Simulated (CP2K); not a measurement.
# CH6FNSi (SMILES CN[SiH2]F) at BLYP-D3(BJ)/DZVP-MOLOPT-SR-GTH (core potential)

What is the vertical ionisation energy of CH6FNSi at BLYP-D3(BJ)/DZVP-MOLOPT-SR-GTH (core potential)? 

Program for the calculation: CP2K 2026.2.

2 further runs of the same task are left out: 2 set aside as unsound or not needed.

### Step 1. Starting point

CH6FNSi has 10 atoms, charge 0, and is taken as a singlet. SMILES: `CN[SiH2]F`. Geometry: relaxed at PBE0-D4/def2-TZVP. This is one conformer, not always the lowest.

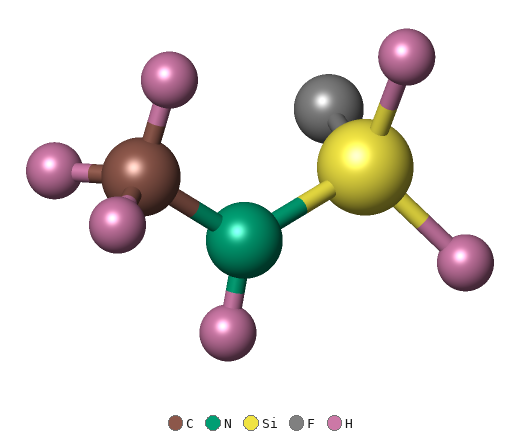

The structure, seen from a chosen angle (carbon brown, nitrogen teal, silicon yellow, fluorine grey, hydrogen pink).

### Step 2. The energy at BLYP-D3(BJ)/DZVP-MOLOPT-SR-GTH (core potential)

Contents of molecule.xyz:

```xyz
10

C     -0.849800     0.857200    -0.709100
N     -0.509200    -0.078400     0.343000
Si     1.025800    -0.740400     0.610900
F      1.444900    -1.904300    -0.413400
H     -1.310500     0.373600    -1.577700
H     -1.532000     1.630300    -0.344200
H      0.055800     1.360600    -1.055300
H     -1.307300    -0.518400     0.772500
H      1.028500    -1.356200     1.956800
H      2.036700     0.324700     0.419600
```

Contents of calc.inp:

```
&GLOBAL
    PROJECT calc
    RUN_TYPE ENERGY
    PRINT_LEVEL MEDIUM
&END GLOBAL

&FORCE_EVAL
    METHOD QS
    &DFT
        BASIS_SET_FILE_NAME BASIS_MOLOPT
        POTENTIAL_FILE_NAME GTH_POTENTIALS
        &QS
            METHOD GPW
            EPS_DEFAULT 1.0E-10
        &END QS
        ! real-space grids
        &MGRID
            CUTOFF 400
            REL_CUTOFF 50
            NGRIDS 4
        &END MGRID
        ! cluster boundary conditions
        &POISSON
            PERIODIC NONE
            POISSON_SOLVER MULTIPOLE
        &END POISSON
        ! SCF settings
        &SCF
            SCF_GUESS ATOMIC
            EPS_SCF 1.0E-06
            MAX_SCF 30
            &OT
                MINIMIZER DIIS
                PRECONDITIONER FULL_ALL
            &END OT
            &OUTER_SCF
                EPS_SCF 1.0E-06
                MAX_SCF 10
            &END OUTER_SCF
        &END SCF
        ! exchange and correlation
        &XC
            &XC_FUNCTIONAL BLYP
            &END XC_FUNCTIONAL
            &VDW_POTENTIAL
                POTENTIAL_TYPE PAIR_POTENTIAL
                &PAIR_POTENTIAL
                    TYPE DFTD3(BJ)
                    PARAMETER_FILE_NAME dftd3.dat
                    REFERENCE_FUNCTIONAL BLYP
                    R_CUTOFF 15
                &END PAIR_POTENTIAL
            &END VDW_POTENTIAL
        &END XC
        ! extra output
        &PRINT
            &MOMENTS
                PERIODIC F
                REFERENCE COM
                MAX_MOMENT 1
            &END MOMENTS
            &MO_CUBES
                NLUMO 1
                NHOMO -1
                WRITE_CUBE F
            &END MO_CUBES
            &HIRSHFELD OFF
            &END HIRSHFELD
        &END PRINT
    &END DFT
    ! atoms, cell and kinds
    &SUBSYS
        ! box in angstrom
        &CELL
            ABC 10.6 10.5 10.5
            PERIODIC NONE
        &END CELL
        &TOPOLOGY
            COORD_FILE_NAME molecule.xyz
            COORD_FILE_FORMAT XYZ
            &CENTER_COORDINATES
            &END CENTER_COORDINATES
        &END TOPOLOGY
        &KIND C
            BASIS_SET DZVP-MOLOPT-SR-GTH-q4
            POTENTIAL GTH-BLYP-q4
        &END KIND
        &KIND N
            BASIS_SET DZVP-MOLOPT-SR-GTH-q5
            POTENTIAL GTH-BLYP-q5
        &END KIND
        &KIND Si
            BASIS_SET DZVP-MOLOPT-SR-GTH-q4
            POTENTIAL GTH-BLYP-q4
        &END KIND
        &KIND F
            BASIS_SET DZVP-MOLOPT-SR-GTH-q7
            POTENTIAL GTH-BLYP-q7
        &END KIND
        &KIND H
            BASIS_SET DZVP-MOLOPT-SR-GTH-q1
            POTENTIAL GTH-BLYP-q1
        &END KIND
    &END SUBSYS
&END FORCE_EVAL
```

Started as:

```sh
$ OMP_NUM_THREADS=1 cp2k.psmp calc.inp > calc.out
```

Output:

```text
CP2K| version string:                                       CP2K version 2026.2
[...]
 GLOBAL| Method name                                                        CP2K
[...]
 GLOBAL| Run type                                                         ENERGY
[...]
 DFT| Spin restricted Kohn-Sham (RKS) calculation                            RKS
 DFT| Multiplicity                                                             1
[...]
 DFT| Charge                                                                   0
[...]
 FUNCTIONAL| BECKE88:
 FUNCTIONAL| LYP:
[...]
 QS| Method:                                                                 GPW
[...]
 QS| Density cutoff [a.u.]:                                                200.0
[...]
 QS| Relative density cutoff [a.u.]:                                        25.0
[...]
                             - Atoms:                                         10
[...]
                             - Spherical basis functions:                     82
[...]
 Number of electrons:                                                         26
[...]
     1 OT DIIS     0.15E+00    1.4     0.17269792       -44.8338950328 -4.48E+01
[...]
    24 OT DIIS     0.15E+00    1.5     0.00000098       -47.3810093833 -7.21E-11
  *** SCF run converged in    24 steps ***
[...]
  Overlap energy of the core charge distribution:               0.00000096089579
  Self energy of the core charge distribution:               -121.64331448961192
  Core Hamiltonian energy:                                     35.30804415857263
  Hartree energy:                                              51.31298377919159
  Exchange-correlation energy:                                -12.34518091455654
  Dispersion energy:                                           -0.01354287774314
  Total energy:                                               -47.38100938325159
[...]
                     Mulliken Population Analysis
 #  Atom  Element  Kind  Atomic population                           Net charge
       1     C        1          4.200774                             -0.200774
       2     N        2          5.121935                             -0.121935
       3     Si       3          3.697262                              0.302738
       4     F        4          7.356785                             -0.356785
       5     H        5          0.930847                              0.069153
       6     H        5          0.931718                              0.068282
       7     H        5          0.932442                              0.067558
       8     H        5          0.892776                              0.107224
       9     H        5          0.967502                              0.032498
      10     H        5          0.967960                              0.032040
 # Total charge                             26.000000                  0.000000
[...]
  Dipole moment [Debye]
    X= -0.1649063E+01 Y=  0.1216768E+01 Z=  0.3385121E+00  Total=      2.0771436
[...]
 HOMO - LUMO gap [eV] :    6.472313
 ENERGY| Total FORCE_EVAL ( QS ) energy [hartree]            -47.381009383251588
[...]
```

Run time: 39 s. Hardware: 1 thread of Intel Xeon at 2.80GHz (Skylake/Cascade Lake), shared host; peak memory 0.93 GiB.

### Step 3. The doublet cation

molecule.xyz is that of step 2.

Contents of molecule.inp:

```
&GLOBAL
  PROJECT molecule
  RUN_TYPE ENERGY
  PRINT_LEVEL MEDIUM
&END GLOBAL

&FORCE_EVAL
  METHOD QS
  &DFT
    BASIS_SET_FILE_NAME BASIS_MOLOPT
    POTENTIAL_FILE_NAME GTH_POTENTIALS
    CHARGE 1
    MULTIPLICITY 2
    LSD T
    &QS
      METHOD GPW
      EPS_DEFAULT 1.0E-10
    &END QS
    &MGRID
      CUTOFF 400
      REL_CUTOFF 50
      NGRIDS 4
    &END MGRID
    &POISSON
      PERIODIC NONE
      POISSON_SOLVER MULTIPOLE
    &END POISSON
    &SCF
      SCF_GUESS ATOMIC
      EPS_SCF 1.0E-05
      MAX_SCF 40
      &OT
        MINIMIZER DIIS
        PRECONDITIONER FULL_ALL
      &END OT
      &OUTER_SCF
        EPS_SCF 1.0E-05
        MAX_SCF 2
      &END OUTER_SCF
    &END SCF
    &XC
      &XC_FUNCTIONAL BLYP
      &END XC_FUNCTIONAL
      &VDW_POTENTIAL
        POTENTIAL_TYPE PAIR_POTENTIAL
        &PAIR_POTENTIAL
          TYPE DFTD3(BJ)
          PARAMETER_FILE_NAME dftd3.dat
          REFERENCE_FUNCTIONAL BLYP
          R_CUTOFF 15
        &END PAIR_POTENTIAL
      &END VDW_POTENTIAL
    &END XC
    &PRINT
      &MOMENTS
        PERIODIC F
        REFERENCE COM
        MAX_MOMENT 1
      &END MOMENTS
      &MO_CUBES
        NLUMO 2
        NHOMO -1
        WRITE_CUBE F
      &END MO_CUBES
      &HIRSHFELD OFF
      &END HIRSHFELD
    &END PRINT
  &END DFT
  &SUBSYS
    &CELL
      ABC 10.6 10.5 10.5
      PERIODIC NONE
    &END CELL
    &TOPOLOGY
      COORD_FILE_NAME molecule.xyz
      COORD_FILE_FORMAT XYZ
      &CENTER_COORDINATES
      &END CENTER_COORDINATES
    &END TOPOLOGY
    &KIND C
      BASIS_SET DZVP-MOLOPT-SR-GTH-q4
      POTENTIAL GTH-BLYP-q4
    &END KIND
    &KIND N
      BASIS_SET DZVP-MOLOPT-SR-GTH-q5
      POTENTIAL GTH-BLYP-q5
    &END KIND
    &KIND Si
      BASIS_SET DZVP-MOLOPT-SR-GTH-q4
      POTENTIAL GTH-BLYP-q4
    &END KIND
    &KIND F
      BASIS_SET DZVP-MOLOPT-SR-GTH-q7
      POTENTIAL GTH-BLYP-q7
    &END KIND
    &KIND H
      BASIS_SET DZVP-MOLOPT-SR-GTH-q1
      POTENTIAL GTH-BLYP-q1
    &END KIND
  &END SUBSYS
&END FORCE_EVAL
```

Started as:

```sh
$ OMP_NUM_THREADS=1 cp2k.psmp -i molecule.inp -o molecule.out
```

Output:

```text
CP2K| version string:                                       CP2K version 2026.2
[...]
 GLOBAL| Method name                                                        CP2K
[...]
 GLOBAL| Run type                                                         ENERGY
[...]
 DFT| Spin unrestricted (spin-polarized) Kohn-Sham calculation               UKS
 DFT| Multiplicity                                                             2
[...]
 DFT| Charge                                                                   1
[...]
 FUNCTIONAL| BECKE88:
 FUNCTIONAL| LYP:
[...]
 QS| Method:                                                                 GPW
[...]
 QS| Density cutoff [a.u.]:                                                200.0
[...]
 QS| Relative density cutoff [a.u.]:                                        25.0
[...]
                             - Atoms:                                         10
[...]
                             - Spherical basis functions:                     82
[...]
 Number of electrons:                                                         13
[...]
     1 OT DIIS     0.15E+00    2.7     0.09342749       -44.2715761979 -4.43E+01
[...]
    34 OT DIIS     0.15E+00    3.0     0.00000920       -47.0386868342 -3.04E-07
  *** SCF run converged in    34 steps ***
[...]
  Overlap energy of the core charge distribution:               0.00000096089579
  Self energy of the core charge distribution:               -121.64331448961192
  Core Hamiltonian energy:                                     34.93635527808756
  Hartree energy:                                              51.69602096022171
  Exchange-correlation energy:                                -12.01420666607178
  Dispersion energy:                                           -0.01354287774314
  Total energy:                                               -47.03868683422179
[...]
                     Mulliken Population Analysis
 #  Atom  Element  Kind  Atomic population (alpha,beta) Net charge  Spin moment
       1     C        1         2.044954     2.014686    -0.059640     0.030268
       2     N        2         2.789138     2.004522     0.206340     0.784616
       3     Si       3         1.755716     1.758715     0.485569    -0.002999
       4     F        4         3.660774     3.610677    -0.271450     0.050097
       5     H        5         0.480740     0.394916     0.124344     0.085824
       6     H        5         0.467665     0.415750     0.116585     0.051915
       7     H        5         0.449585     0.447069     0.103347     0.002516
       8     H        5         0.405060     0.418796     0.176145    -0.013736
       9     H        5         0.469970     0.470614     0.059415    -0.000644
      10     H        5         0.476398     0.464256     0.059346     0.012142
 # Total charge and spin       13.000000    12.000000     1.000000     1.000000
[...]
  Dipole moment [Debye]
    X= -0.4779454E+01 Y=  0.3886091E+01 Z=  0.4211086E+00  Total=      6.1743192
[...]
 HOMO - LUMO gap [eV] :    0.586295
 ENERGY| Total FORCE_EVAL ( QS ) energy [hartree]            -47.038686834221785
[...]
```

Run time: 1.8 min. Hardware: 1 thread of Intel Xeon at 2.80GHz (Skylake/Cascade Lake), shared host; peak memory 1.2 GiB.

### Step 4. Results

Level: BLYP-D3(BJ)/DZVP-MOLOPT-SR-GTH (core potential).

| quantity | value |
| --- | --- |
| singlet CH6FNSi: total energy | -47.38101 Eh |
| singlet CH6FNSi: dipole moment | 2.08 D |
| singlet CH6FNSi: HOMO energy | -5.82 eV |
| singlet CH6FNSi: LUMO energy | 0.66 eV |
| singlet CH6FNSi: HOMO–LUMO gap | 6.47 eV |
| singlet CH6FNSi: dispersion energy | -35.56 kJ/mol |
| doublet cation: total energy | -47.03869 Eh |
| doublet cation: HOMO energy (highest over α and β) | -13.31 eV |
| doublet cation: LUMO energy (lowest over α and β) | -12.73 eV |
| doublet cation: dispersion energy | -35.56 kJ/mol |
| doublet cation: ⟨S²⟩ | 0.754 |
| vertical ionisation energy (to the doublet cation) | 9.315 eV |

What this shows: Removing an electron at fixed nuclei costs 9.32 eV (215 kcal/mol). The negative HOMO energy of the first species, 5.82 eV, lies 3.50 eV below that difference.
